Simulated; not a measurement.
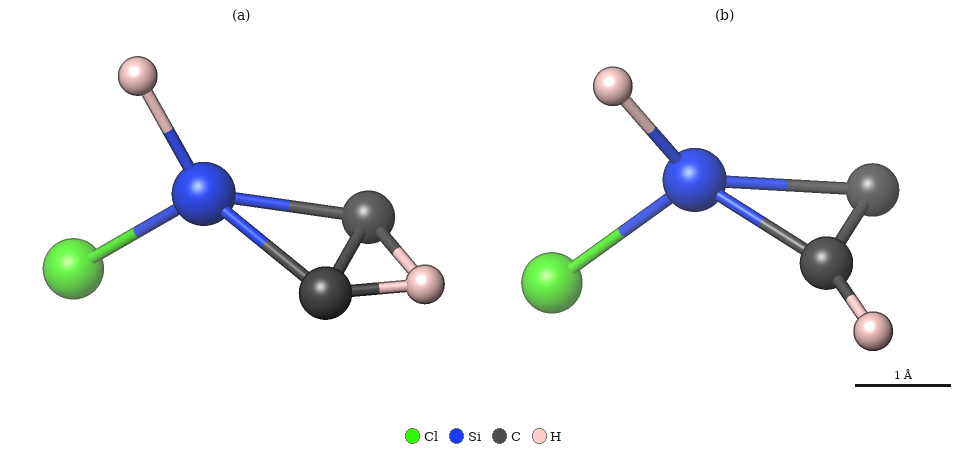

The structure of C₂H₂ClSi (charge −1) before (left) and after (right) a relaxation, at one scale.

A ball-and-stick model, seen at a tilt.



Method: RKS PBE-D4/def2-SVPD. Settings: force threshold 0.03 eV/Å; at most 250 steps.

Summarise the run.

Answer. Over 13 accepted moves (15 points after the start) the energy falls by 266.1 kJ/mol. The largest force component goes from 4.4 to 0.029 eV/Å. The line search rejected the trial steps at points 8, 14 of the run, counted from 0. The atom that moves furthest after the best rigid fit is an H atom (0.80 Å). By element the largest moves are H 0.80 Å, C 0.50 Å, Si 0.22 Å, Cl 0.20 Å. Some distances before and after: C–H 1.267 → 2.279 Å, C–Si 1.755 → 1.907 Å, C–Si 1.868 → 1.781 Å, Cl–Si 2.136 → 2.191 Å. Bond angles that change, for instance: C–C–H 61.5° → 132.2°, Si–C–H 124.4° → 154.8°, Si–C–C 63.6° → 73.0°. The run took 46 s on 2 threads of Intel Xeon Platinum 8175M @ 2.50GHz, on a shared host.
